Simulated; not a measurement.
# UB3LYP/STO-3G run of CF3 (trifluoromethyl radical)

What is the electronic atomisation energy of CF3 (trifluoromethyl radical) at UB3LYP/STO-3G? 

The results are computed with an electronic-structure code.

31 further runs of the same task are left out: 6 that didn't finish, 25 set aside as unsound or not needed.

## Step 1: Starting point

CF3: 4 atoms, total charge 0, spin state doublet. As SMILES, `F[C](F)F`. Geometry: relaxed at PBE0-D4/def2-TZVP.

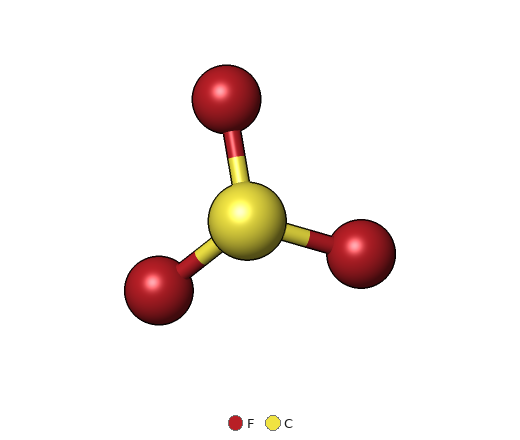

Viewed from a chosen angle; fluorine red, carbon yellow.

## Step 2: The energy at UB3LYP/STO-3G

The input, run.yaml:

```yaml
basis:
  gaussian:
    orbitals: STO-3G
crystal:
  periodic: [false, false, false]
  atoms:
    - symbol: F
      position_ang: [-1.227500, 0.024900, 0.265400]
    - symbol: C
      position_ang: [-0.039500, -0.059500, -0.286700]
    - symbol: F
      position_ang: [0.658900, -1.044900, 0.227300]
    - symbol: F
      position_ang: [0.608100, 1.079500, -0.205900]
magnetization:
  spin_polarized: true
  initial_magnetization: 1
hamiltonian:
  xc: {name: B3LYP}
accuracy: high
```

The run is started by

```console
$ dft run run.yaml --threads 1 --pin off --max-ram 2610MiB --events-out events.jsonl --progress --plain --runs-dir runs
```

Output:

```text
Warning: RAYON_NUM_THREADS=1 ignored (pool sized by the plan → 1); use --threads N
Functional definition: B3LYP
  name "B3LYP"
  parameter a0 = 0.2
  parameter ax = 0.72
  parameter ac = 0.81
  exchange = (1 - a0 - ax)*slater_x + ax*b88_x + a0*exact_x
  correlation = (1 - ac)*vwn_rpa_c + ac*lyp_c
366 factors; integrals over basis functions are off by at most 4.2e-8 eV
mean field evaluation 1: about -9052.7142 eV, gradient 1.3e1 eV
mean field evaluation 2: about -9052.8933 eV, gradient 1.2e1 eV
mean field evaluation 4: about -9053.7456 eV, gradient 9.4e-2 eV
mean field evaluation 8: about -9053.7539 eV, gradient 3.2e-3 eV
mean field evaluation 16: about -9053.7539 eV, gradient 8.8e-9 eV
mean field -9053.75389584 eV, -332.7193188172 hartree, gradient 1.1e-8 eV, S^2 0.750944; 0 other end points of the search recorded, 0 dependent functions left out
reference -9053.75391071 eV, -332.7193193639 hartree; 17, 16 occupied and 3, 4 virtual orbitals, 366 factors
Total energy: -9053.75391071 eV, -332.7193193639 hartree
```

Wall time 1.6 s (1 thread of Arm Neoverse V2, shared host); peak memory 0.12 GiB.

## Step 3: The C atom, same level

The input, molecule.yaml:

```yaml
crystal:
  periodic: [false, false, false]
  atoms:
    - {symbol: C, position_ang: [0.000000, 0.000000, 0.000000]}
basis:
  gaussian:
    orbitals: STO-3G
magnetization:
  spin_polarized: true
  initial_magnetization: 2
hamiltonian:
  xc: {name: B3LYP}
accuracy: high
```

Run the same way, it converges to -37.35240 Eh (log not shown).

## Step 4: The F atom, same level

The input, run.yaml:

```yaml
crystal:
  periodic: [false, false, false]
  atoms:
    - {symbol: F, position_ang: [0.000000, 0.000000, 0.000000]}
basis:
  gaussian: {orbitals: STO-3G}
magnetization: {spin_polarized: true, initial_magnetization: 1}
hamiltonian: {xc: {name: B3LYP}}
accuracy: high
```

Run the same way, it converges to -98.26898 Eh (log not shown).

## Step 5: Outcome

Level: UB3LYP/STO-3G.

```
                     quantity          value
       molecule: total energy  -332.71932 Eh
               molecule: ⟨S²⟩          0.751
         C atom: total energy   -37.35240 Eh
                 C atom: ⟨S²⟩          2.000
         F atom: total energy   -98.26898 Eh
                 F atom: ⟨S²⟩          0.750
electronic atomisation energy      15.238 eV
```

**Reading.** Taking the molecule apart into free atoms costs 15.24 eV (351 kcal/mol), before zero-point energy and without spin-orbit coupling. In a minimal basis such a difference can be off by several eV, whatever the method.
